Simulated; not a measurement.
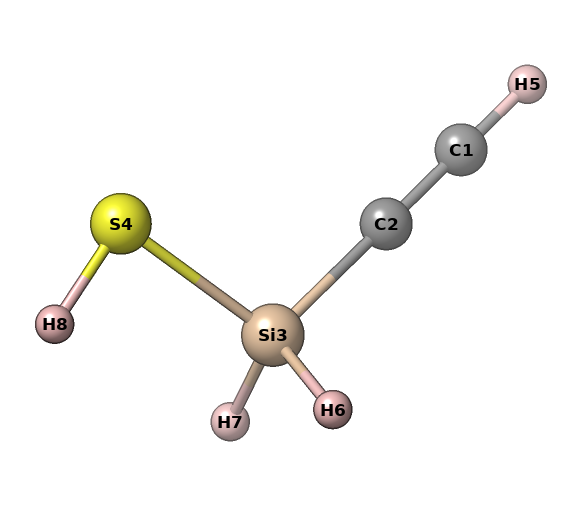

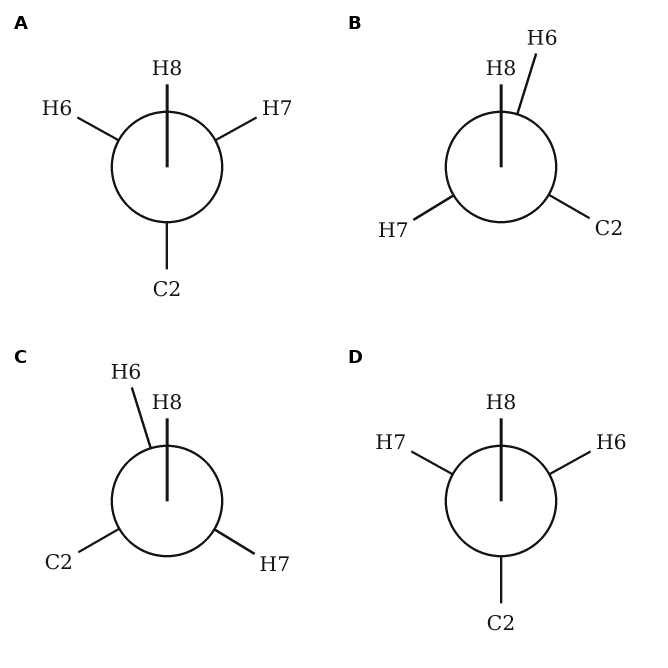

Distant atoms are faded towards the background colour. Bonds that would overlap in a projection are set slightly apart. The computed structure is the end point of a PBE0-D4/def2-TZVP optimisation.

Q: Which Newman projection shows the view along S4–Si3, with S4 in front?

A: A. The torsion angle H8–S4–Si3–C2 is 180°, antiperiplanar (anti).

Time and hardware: the PBE0-D4/def2-TZVP relaxation behind this (8 atoms in its input) needed 22 s on 2 threads of Arm Neoverse V1. The host was shared, and the program was a development build.
